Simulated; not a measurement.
# EuCuO₂: geometry relaxation (part 1 of 2)

System: EuCuO₂ (R-3m, 4 atoms in the cell).
Method: DFT PBE, scalar-relativistic, plane waves, PAW, spin-polarised.

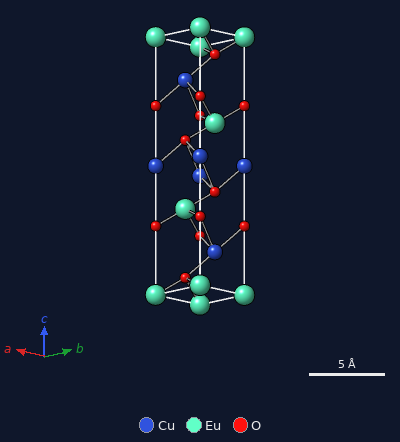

Fig. 1: The structure as given in the input (ball-and-stick view of the cell 3 times as large as that of the calculation, set on its symmetry axes, seen at an oblique angle). Near neighbours in the crystal (not all of them lie inside the picture): Cu has 6 O at 2.74 Å; Eu has 6 O at 2.36 Å; O has 3 Cu at 2.74 Å and 3 Eu at 2.36 Å.

### Summary

```json
{"quantity": "outcome", "value": "converged"}
{"quantity": "space group (tolerance 0.01 Å)", "value": "R-3m (166)"}
{"quantity": "electrons treated", "value": "48"}
{"quantity": "free energy", "value": "−16527.6196 eV"}
{"quantity": "Fermi energy", "value": "9.304 eV"}
{"quantity": "gap on the k-point mesh", "value": "none (metallic)"}
{"quantity": "net moment of the cell", "value": "6.00 μB"}
{"quantity": "integrated absolute moment", "value": "6.88 μB"}
{"quantity": "pressure", "value": "−13.27 GPa"}
{"quantity": "final volume", "value": "64.93 Å³"}
{"quantity": "largest force (length of the vector) at the end", "value": "0.003 eV/Å"}
{"quantity": "final cell", "value": "a = 5.929 Å, b = 5.929 Å, c = 5.929 Å, α = 36.17°, β = 36.17°, γ = 36.17°"}
{"quantity": "hardware", "value": "4 threads of Intel Xeon @ 2.90GHz (Ice Lake), 16 GiB of memory available, shared host"}
{"quantity": "wall time", "value": "29 s (CPU time 1.8 min)"}
{"quantity": "peak memory", "value": "0.64 GiB"}
```

### Remarks

The cell is under a tension of 13.3 GPa at this level, so it is not at its equilibrium volume.

### Input file
```yaml
crystal:
  lattice:
    - [1.7283740408, 0.9978772177, 6.2746573116]
    - [-1.7283740408, 0.9978772177, 6.2746573116]
    - [0.0, -1.9957544354, 6.2746573116]
  atoms:
    - { symbol: Cu, position: [0.5, 0.5, 0.5] }
    - { symbol: Eu, position: [0.0, 0.0, 0.0], spin: 6.66 }
    - { symbol: O, position: [0.2667, 0.2667, 0.2667] }
    - { symbol: O, position: [0.7333, 0.7333, 0.7333] }
basis:
  ecutwfc: 420
  ecutrho_ratio: 4
kpoints:
  mp_grid: { grid: [8, 8, 8] }
hamiltonian:
  xc: pbe
scf:
  occupations: { method: gaussian, width: 0.05 }
  lower_state_search: "off"
output:
  forces: true
  stress: true
  eigenvalues: true
  populations: true
magnetization:
  spin_polarized: true
relax:
  f_tol: 0.015
  max_steps: 40
  cell: { stress_tol: 0.15, fix: [volume] }
checkpoint:
  read: start.run
  write: ck
  compress: false
  write_wavefunctions: false
  write_every: 100000
```

Launched with:
```bash
dft run input.yaml --threads 4 --pin off --max-ram 6144MiB --backend cpu --events-out ev --progress --plain --runs-dir out
```

### Output
```
Warning: checkpoint.read: spin seed differs: saved 06418c28d2b8…, current 6b5c7371ba54…; the loaded state replaces the seed-built initial guess (but the starting_ns of a DFT+U solve that opens without the state's occupation matrices), so the run may converge into the producing seed's basin, or, where the symmetry group that follows from this deck's starting moments and starting_ns does not hold the saved magnetisation, lose that magnetisation at its first build. Where atoms have moved since the state was saved, this difference can also decide whether moments are moved with them. A self-consistent run of this deck without the state starts from its starting moments and, under a DFT+U term, its starting_ns
basis.fft_grid_basis auto: the FFT boxes are laid along the combinations [[1, 0, -1], [0, 1, -1], [0, 0, 1]] of the cell's own vectors, 3.457, 3.457 and 6.584 Å long. The dense box has 24×24×45 points. Along the cell's own vectors, as sized, it would have 45×45×45, 3.52 times as many. Of the 12 symmetry operations that the crystal satisfies within crystal.symmetry.tolerance (time reversal apart; of a slab, those that keep its plane) the dense box along the cell's own vectors carries 12, and the one as laid loses 8 of those. basis.fft_grid_basis: typed keeps the cell's own vectors: state it where this run's energies or levels are differenced outside the engine with another run's, or held beside a run that keeps those vectors.
Eu: projections on atomic orbitals take those of the free atom [Kr 4d10] 4f7 5s2 5p6 5d0 6s2, of charge +0.00 (hamiltonian.pseudopotentials.projection_atoms); the dataset's partial waves leave at most 1.0e-3 of an orbital's norm unspanned inside its sphere
Engine: dft, x86_64-unknown-linux-gnu
Pseudopotentials: kind: paw
Pseudopotential: Cu, paw, valence charge 19, recommended cutoff 420 eV (normal), Cu.paw
Pseudopotential: Eu, paw, valence charge 17, recommended cutoff 420 eV (normal), Eu.paw
Pseudopotential: O, paw, valence charge 6, recommended cutoff 420 eV (normal), O.paw
Functional definition: PBE
  parameter kappa = 0.804
  parameter beta = 0.06672455060314922
  exchange = pbe_x(kappa = kappa, mu = beta*pi^2/3)
  correlation = pbe_c(beta = beta)
Crystal: 4 atoms, lattice volume = 64.932 Å³
Basis set: ecut = 420 eV, 1245 PW (Γ), FFT grids on a1−a3, a2−a3, a3, exchange–correlation on 48×48×90 points (8 copies of the dense FFT grid, shifted against one another)
Bands: 33, of which v1, the nominal top of the filled ones, is band 24 counted from 1 (23 counted from 0)
Symmetry: 12 space group operations
Space group: R-3m (ITA 166), of the structure as read, at distance tolerance 4.0e-5 Å
Magnetic group: BNS 166.97 (UNI 1327), of the structure as read, at distance tolerance 4.0e-5 Å
k-points: 65 of 512
Non-local potential: Cu, projectors of the file, l = 0: 3, l = 1: 2, l = 2: 3, l = 3: 1
Non-local potential: Eu, projectors of the file, l = 0: 3, l = 1: 2, l = 2: 2, l = 3: 3
Non-local potential: O, projectors of the file, l = 0: 2, l = 1: 2, l = 2: 1
PAW form: soft (Blöchl's): semilocal exchange-correlation on the pseudo side does not see the compensation charge
PAW one-centre angular grid: Cu, 590 points (default); XC on 64 Gauss nodes
PAW one-centre angular grid: Eu, 590 points (default); XC on 64 Gauss nodes
PAW one-centre angular grid: O, 110 points (default); XC on 64 Gauss nodes
Initial density: read from a saved state, or passed on in memory by an earlier SCF of this step, an earlier step, the calling program or the single point that the run made first
Stability of the state it starts from, as read at its close in the collinear treatment: not read negative (Ritz values of 1 − χ₀K, real part plus size of imaginary part, from 0.79 to 1.0, by its mixing steps under the symmetry group of the SCF that read it); its run was given moments
Starting moments: Σ|m| = 6.66 μB on 1 of 4 sites; this step starts from the density that it was given
Initial wavefunctions: pseudopotential atomic-orbital guess
Functional: x = pbe(κ = 0.804, μ = 0.2195149727645171), c = pbe(β = 0.06672455060314922)
iter 1 solved again at ethr=1.09e-8 eV; its pass at ethr=3.10e-3 eV (dr2=5.24e-6 eV) is discarded
SCF iter   1: F=—  HF=-16527.200742 eV  |F-HF|=—  |Δ(HF+E_count)|=         —  Δρ=1.06e-6 (↑1.06e-6 ↓6.91e-7)  dr2=1.87e-9  dr2_m=4.09e-11  M=5.997 μB ∫|m|=6.698 μB  β_m=0.30  ethr=1.09e-8  ⟨swp⟩=4.0  Hψ=30233  notcnv=0
preconditioner: auto → Kerker (q_TF=auto, 2.594 Å⁻¹)  [metal: Δε(μ)=0.001 eV  Ē_g=10.130 eV  σ=0.050 eV  W_gap=0.01  n_scr=22 (ndim 8)  ℏωp=28.4 eV  f_vac=0.023  D(μ)=6.73/eV (n_scr^D=98)]
spin=Collinear: Kerker preconditioning applied to the charge; magnetization (m = ρ↑ − ρ↓) channel mixes plain (no charge-response kernel on spin).
SCF iter   2: F=-16527.200742 eV  HF=-16527.200742 eV  |F-HF|=6.33e-9  |Δ(HF+E_count)|=   2.61e-9  Δρ=2.84e-6 (↑2.84e-6 ↓5.04e-7)  dr2=6.97e-9  dr2_m=9.49e-10  M=5.997 μB ∫|m|=6.698 μB  ethr=3.89e-12  ⟨swp⟩=6.9  Hψ=17150  notcnv=0
SCF 1 converged in 2 iterations: F = -16527.200742 eV  dr2 = 6.97e-9
  greatest PAW one-centre occupation: 1.000 electrons in one spin orbital (limit 2), on the Cu atom at site 0 (counted from 0), in its partial waves of l = 0
relax step   1: F+E_penalty+E_count = -16527.20074230 eV  Δ(F+E_penalty+E_count) = +0.000e0 eV  max|allowed force component| = 2.554e-1 eV/Å  Δτ_max = 0.0000 Å  P = -6.198 GPa  Ω = 64.932 Å³  fix = [volume]  reactions: volume -6.198 GPa  (2 SCF iters, dr2 threshold 1.00e-7 eV, accepted)
Basis set: ecut = 420 eV, 1249 PW (Γ), FFT grids on a1−a3, a2−a3, a3, exchange–correlation on 48×48×90 points (8 copies of the dense FFT grid, shifted against one another)
Initial density: handed on by an earlier stage of this run
Initial wavefunctions: those handed on with the density
iter 1 solved again at ethr=1.34e-3 eV; its pass at ethr=3.10e-3 eV (dr2=6.42e-1 eV) is discarded
SCF iter   1: F=—  HF=-16527.435702 eV  |F-HF|=—  |Δ(HF+E_count)|=         —  Δρ=3.08e-2 (↑3.08e-2 ↓9.47e-3)  dr2=6.42e-1  dr2_m=1.82e-1  M=6.000 μB ∫|m|=7.026 μB  β_m=0.30  ethr=1.34e-3  ⟨swp⟩=1.1  Hψ=27402  notcnv=0
preconditioner: auto → Kerker (q_TF=auto, 2.594 Å⁻¹)  [metal: Δε(μ)=0.013 eV  Ē_g=10.071 eV  σ=0.050 eV  W_gap=0.15  n_scr=22 (ndim 8)  ℏωp=28.4 eV  f_vac=0.018  D(μ)=5.84/eV (n_scr^D=60)]
spin=Collinear: Kerker preconditioning applied to the charge; magnetization (m = ρ↑ − ρ↓) channel mixes plain (no charge-response kernel on spin).
SCF iter   2: F=—  HF=-16527.500636 eV  |F-HF|=—  |Δ(HF+E_count)|=   6.49e-2  Δρ=3.05e-2 (↑3.05e-2 ↓8.46e-3)  dr2=6.41e-1  dr2_m=1.32e-1  M=5.991 μB ∫|m|=6.488 μB  β_m=0.22  ethr=1.34e-3  ⟨swp⟩=3.1  Hψ=7375  notcnv=0  defer=1
SCF iter   3: F=—  HF=-16527.431362 eV  |F-HF|=—  |Δ(HF+E_count)|=   6.93e-2  Δρ=7.76e-3 (↑7.76e-3 ↓6.65e-3)  dr2=1.75e-2  dr2_m=2.47e-2  M=6.000 μB ∫|m|=6.704 μB  β_m=0.53  ethr=1.34e-3  ⟨swp⟩=2.5  Hψ=6523  notcnv=0  defer=148
SCF iter   4: F=—  HF=-16527.444331 eV  |F-HF|=—  |Δ(HF+E_count)|=   1.30e-2  Δρ=6.09e-3 (↑6.09e-3 ↓2.32e-3)  dr2=2.94e-2  dr2_m=6.65e-3  M=6.000 μB ∫|m|=6.770 μB  β_m=0.49  ethr=3.65e-5  ⟨swp⟩=2.5  Hψ=8260  notcnv=0  defer=219
SCF iter   5: F=—  HF=-16527.445547 eV  |F-HF|=—  |Δ(HF+E_count)|=   1.22e-3  Δρ=5.56e-3 (↑5.56e-3 ↓6.93e-4)  dr2=2.49e-2  dr2_m=5.10e-3  M=6.000 μB ∫|m|=6.782 μB  β_m=0.41  ethr=3.65e-5  ⟨swp⟩=2.5  Hψ=6479  notcnv=0  defer=219
SCF iter   6: F=—  HF=-16527.445349 eV  |F-HF|=—  |Δ(HF+E_count)|=   1.99e-4  Δρ=5.00e-3 (↑5.00e-3 ↓3.61e-4)  dr2=2.18e-2  dr2_m=3.40e-3  M=6.000 μB ∫|m|=6.776 μB  β_m=0.38  ethr=3.65e-5  ⟨swp⟩=1.6  Hψ=4594  notcnv=0  defer=219
SCF iter   7: F=—  HF=-16527.444668 eV  |F-HF|=—  |Δ(HF+E_count)|=   6.81e-4  Δρ=2.11e-3 (↑2.11e-3 ↓2.95e-4)  dr2=5.26e-3  dr2_m=5.64e-4  M=6.000 μB ∫|m|=6.751 μB  β_m=0.36  ethr=3.65e-5  ⟨swp⟩=1.1  Hψ=4425  notcnv=0  defer=219
SCF iter   8: F=—  HF=-16527.444367 eV  |F-HF|=—  |Δ(HF+E_count)|=   3.00e-4  Δρ=3.79e-4 (↑3.79e-4 ↓2.58e-4)  dr2=1.62e-4  dr2_m=4.53e-5  M=6.000 μB ∫|m|=6.730 μB  β_m=0.43  ethr=1.10e-5  ⟨swp⟩=1.0  Hψ=4800  notcnv=0  defer=219
SCF iter   9: F=—  HF=-16527.444421 eV  |F-HF|=—  |Δ(HF+E_count)|=   5.35e-5  Δρ=4.85e-4 (↑4.85e-4 ↓1.18e-4)  dr2=1.60e-4  dr2_m=3.11e-5  M=6.000 μB ∫|m|=6.726 μB  β_m=0.72  ethr=3.37e-7  ⟨swp⟩=2.2  Hψ=6278  notcnv=0  defer=219
SCF iter  10: F=—  HF=-16527.444441 eV  |F-HF|=—  |Δ(HF+E_count)|=   2.03e-5  Δρ=9.59e-4 (↑9.59e-4 ↓5.17e-5)  dr2=6.84e-4  dr2_m=1.37e-4  M=6.000 μB ∫|m|=6.736 μB  β_m=0.86  ethr=3.33e-7  ⟨swp⟩=2.0  Hψ=6391  notcnv=0  defer=219  recentre
SCF iter  11: F=—  HF=-16527.444416 eV  |F-HF|=—  |Δ(HF+E_count)|=   2.46e-5  Δρ=1.54e-4 (↑1.54e-4 ↓2.52e-5)  dr2=2.87e-5  dr2_m=3.37e-6  M=6.000 μB ∫|m|=6.729 μB  β_m=0.81  ethr=3.33e-7  ⟨swp⟩=1.5  Hψ=4826  notcnv=0  defer=219
SCF iter  12: F=—  HF=-16527.444415 eV  |F-HF|=—  |Δ(HF+E_count)|=   9.57e-7  Δρ=7.79e-5 (↑7.79e-5 ↓1.46e-5)  dr2=6.24e-6  dr2_m=8.42e-7  M=6.000 μB ∫|m|=6.728 μB  β_m=0.74  ethr=5.97e-8  ⟨swp⟩=1.1  Hψ=4084  notcnv=0  defer=219
SCF iter  13: F=—  HF=-16527.444415 eV  |F-HF|=—  |Δ(HF+E_count)|=   1.86e-7  Δρ=1.81e-5 (↑1.81e-5 ↓1.10e-5)  dr2=4.04e-7  dr2_m=1.74e-8  M=6.000 μB ∫|m|=6.727 μB  β_m=0.68  ethr=8.33e-10  ⟨swp⟩=10.5  Hψ=23313  notcnv=0
SCF iter  14: F=-16527.444415 eV  HF=-16527.444415 eV  |F-HF|=3.56e-7  |Δ(HF+E_count)|=   1.24e-8  Δρ=1.94e-5 (↑1.94e-5 ↓5.28e-6)  dr2=3.23e-7  dr2_m=5.31e-8  M=6.000 μB ∫|m|=6.727 μB  ethr=8.33e-10  ⟨swp⟩=5.8  Hψ=16185  notcnv=0
SCF 2 converged in 14 iterations: F = -16527.444415 eV  dr2 = 3.23e-7
[... from here on the iterations of each SCF are left out, up to the last one ...]
relax step   2: F+E_penalty+E_count = -16527.44441492 eV  Δ(F+E_penalty+E_count) = -2.437e-1 eV  max|allowed force component| = 3.289e-1 eV/Å  Δτ_max = 0.0256 Å  P = -8.500 GPa  Ω = 64.932 Å³  energy of the carried Pulay correction = +8.626e-15 eV  fix = [volume]  reactions: volume -8.500 GPa  (14 SCF iters, dr2 threshold 4.00e-7 eV, accepted)
Basis set: ecut = 420 eV, 1231 PW (Γ), FFT grids on a1−a3, a2−a3, a3, exchange–correlation on 48×48×90 points (8 copies of the dense FFT grid, shifted against one another)
preconditioner: auto → Kerker (q_TF=auto, 2.594 Å⁻¹)  [metal: Δε(μ)=0.004 eV  Ē_g=10.015 eV  σ=0.050 eV  W_gap=0.05  n_scr=22 (ndim 8)  ℏωp=28.4 eV  f_vac=0.016  D(μ)=5.52/eV (n_scr^D=60)]
spin=Collinear: Kerker preconditioning applied to the charge; magnetization (m = ρ↑ − ρ↓) channel mixes plain (no charge-response kernel on spin).
SCF 3 converged in 13 iterations: F = -16527.587781 eV  dr2 = 2.07e-7
relax step   3: F+E_penalty+E_count = -16527.58778091 eV  Δ(F+E_penalty+E_count) = -1.434e-1 eV  max|allowed force component| = 4.210e-2 eV/Å  Δτ_max = 0.0948 Å  P = -12.454 GPa  Ω = 64.932 Å³  energy of the carried Pulay correction = +1.702e-16 eV  fix = [volume]  reactions: volume -12.454 GPa  (13 SCF iters, dr2 threshold 4.00e-7 eV, accepted)
preconditioner: auto → Kerker (q_TF=auto, 2.594 Å⁻¹)  [metal: Δε(μ)=0.006 eV  Ē_g=10.096 eV  σ=0.050 eV  W_gap=0.06  n_scr=22 (ndim 8)  ℏωp=28.4 eV  f_vac=0.019  D(μ)=5.44/eV (n_scr^D=60)]
spin=Collinear: Kerker preconditioning applied to the charge; magnetization (m = ρ↑ − ρ↓) channel mixes plain (no charge-response kernel on spin).
SCF 4 converged in 14 iterations: F = -16527.597997 eV  dr2 = 2.22e-8
relax step   4: F+E_penalty+E_count = -16527.59799700 eV  Δ(F+E_penalty+E_count) = -1.022e-2 eV  max|allowed force component| = 6.111e-3 eV/Å  Δτ_max = 0.0210 Å  P = -13.519 GPa  Ω = 64.932 Å³  energy of the carried Pulay correction = +1.135e-16 eV  fix = [volume]  reactions: volume -13.519 GPa  (14 SCF iters, dr2 threshold 4.00e-7 eV, accepted)
preconditioner: auto → Kerker (q_TF=auto, 2.594 Å⁻¹)  [metal: Δε(μ)=0.000 eV  Ē_g=10.132 eV  σ=0.050 eV  W_gap=0.00  n_scr=22 (ndim 8)  ℏωp=28.4 eV  f_vac=0.022  D(μ)=5.64/eV (n_scr^D=60)]
spin=Collinear: Kerker preconditioning applied to the charge; magnetization (m = ρ↑ − ρ↓) channel mixes plain (no charge-response kernel on spin).
SCF 5 converged in 11 iterations: F = -16527.598071 eV  dr2 = 1.65e-9
relax step   5: F+E_penalty+E_count = -16527.59807052 eV  Δ(F+E_penalty+E_count) = -7.352e-5 eV  max|allowed force component| = 1.983e-4 eV/Å  Δτ_max = 0.0004 Å  P = -13.477 GPa  Ω = 64.932 Å³  energy of the carried Pulay correction = +5.675e-17 eV  fix = [volume]  reactions: volume -13.477 GPa  (11 SCF iters, dr2 threshold 5.68e-8 eV, accepted)
Basis set: ecut = 420 eV, 1249 PW (Γ), FFT grids on a1−a3, a2−a3, a3, exchange–correlation on 50×50×80 points (8 copies of the dense FFT grid, shifted against one another)
Initial wavefunctions: pseudopotential atomic-orbital guess (no wavefunctions were taken with the density)
preconditioner: auto → Kerker (q_TF=auto, 2.594 Å⁻¹)  [metal: Δε(μ)=0.002 eV  Ē_g=10.131 eV  σ=0.050 eV  W_gap=0.03  n_scr=22 (ndim 8)  ℏωp=28.4 eV  f_vac=0.021  D(μ)=5.64/eV (n_scr^D=60)]
spin=Collinear: Kerker preconditioning applied to the charge; magnetization (m = ρ↑ − ρ↓) channel mixes plain (no charge-response kernel on spin).
SCF 6 converged in 14 iterations: F = -16527.618179 eV  dr2 = 1.25e-11
relax step   6: F+E_penalty+E_count = -16527.61817854 eV  Δ(F+E_penalty+E_count) = -2.011e-2 eV  max|allowed force component| = 9.461e-5 eV/Å  Δτ_max = 0.0000 Å  P = -13.043 GPa  Ω = 64.932 Å³  fix = [volume]  reactions: volume -13.043 GPa  stress off target by 6.05e-1 GPa on what of the cell is left free  SCF on the basis re-selected at this cell (its energy is not comparable with the rows above)  (14 SCF iters)
basis re-selected at this cell: Δ(F+E_penalty+E_count) = -2.011e-2 eV, ΔP = +0.434 GPa vs the last step (what re-selecting the basis moved, of the pressure what is left beyond the Pulay correction that the steps carried, after the strain that the cell walked since its last selection, with what the two solves' SCF thresholds leave and, on support functions, any second-order correction that the steps lacked; it is no measure of the basis error at this ecutwfc). The dense FFT grid was sized anew with the basis: this SCF ran on 25×25×40 points, the steps before it on 24×24×45, so part of this shift can come from that change (see relax.cell in the input reference). This SCF's stress stands 6.05e-1 GPa from its target on what of the cell is left free (relax.cell.stress_tol is 1.50e-1 GPa) and its largest allowed force component is 9.46e-5 eV/Å (relax.f_tol is 1.50e-2 eV/Å): not within both, so this SCF does not close the relaxation
Basis set: ecut = 420 eV, 1261 PW (Γ), FFT grids on a1−a3, a2−a3, a3, exchange–correlation on 50×50×80 points (8 copies of the dense FFT grid, shifted against one another)
preconditioner: auto → Kerker (q_TF=auto, 2.594 Å⁻¹)  [metal: Δε(μ)=0.002 eV  Ē_g=10.119 eV  σ=0.050 eV  W_gap=0.02  n_scr=22 (ndim 8)  ℏωp=28.4 eV  f_vac=0.021  D(μ)=5.51/eV (n_scr^D=60)]
spin=Collinear: Kerker preconditioning applied to the charge; magnetization (m = ρ↑ − ρ↓) channel mixes plain (no charge-response kernel on spin).
SCF 7 converged in 10 iterations: F = -16527.619428 eV  dr2 = 3.09e-8
relax step   7: F+E_penalty+E_count = -16527.61942838 eV  Δ(F+E_penalty+E_count) = -1.250e-3 eV  max|allowed force component| = 2.924e-3 eV/Å  Δτ_max = 0.0034 Å  P = -13.267 GPa  Ω = 64.932 Å³  energy of the carried Pulay correction = -1.758e-5 eV  fix = [volume]  reactions: volume -13.267 GPa  (10 SCF iters, dr2 threshold 4.00e-7 eV, accepted)
iter 1 solved again at ethr=8.00e-9 eV; its pass at ethr=3.10e-3 eV (dr2=3.84e-6 eV) is discarded
```
